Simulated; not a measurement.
```xyz
12

C    -2.6390   -1.1576    0.6805
C    -1.5295   -0.9623    1.4194
C    -0.6375    1.2179   -0.0145
B    -0.4761    0.1643    1.1600
Zn   -0.9655    1.2755    3.0486
H    -3.2968   -2.0133    0.8245
H    -2.9260   -0.4706   -0.1134
H    -1.3219   -1.7108    2.1890
H    -1.6619    1.5551   -0.2112
H    -0.3012    0.6994   -0.9291
H     0.0007    2.1036    0.0778
H     0.6370   -0.0519    1.5711
```

Geometry: B3LYP/6-31G*.

Method: isolated molecule in a Gaussian basis; Kohn-Sham density functional theory, functional PBE0.

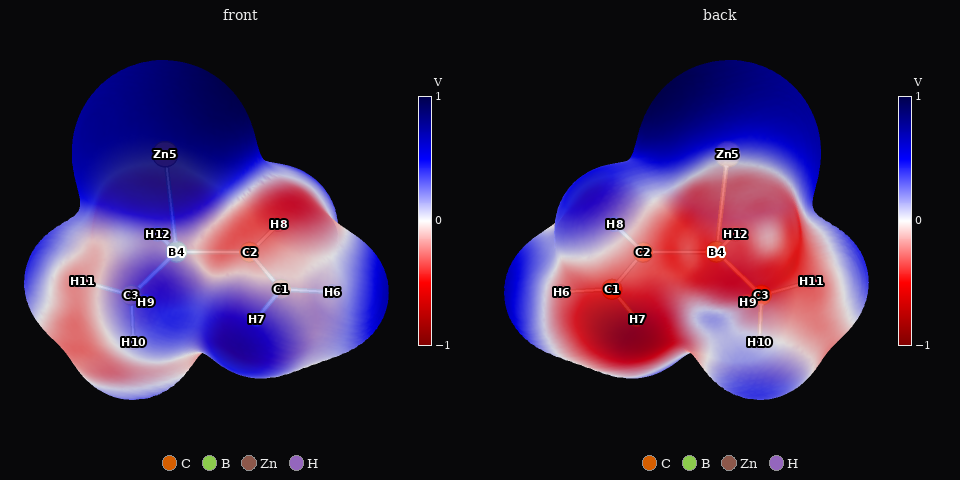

C3H7BZn. The molecular electrostatic potential painted on the density surface at 0.002 e/bohr³, seen from the front and from behind; the colour scale runs from red (negative) to blue (positive).

Q: Describe the electrostatic potential map.

A: The most negative region (about −0.8 V) lies over the π face of C1 and C2, the most positive (about +1.0 V) over Zn5.

Cost: the run behind this (12 atoms in its input) took 5.7 s (wall time) on 2 threads of Arm Neoverse V2. Launch command: `dft run input.yaml --threads 2 --pin off --max-ram 4350MiB --events-out events.jsonl --progress --plain --runs-dir runs`. The host was shared with other jobs. The program was a development build.
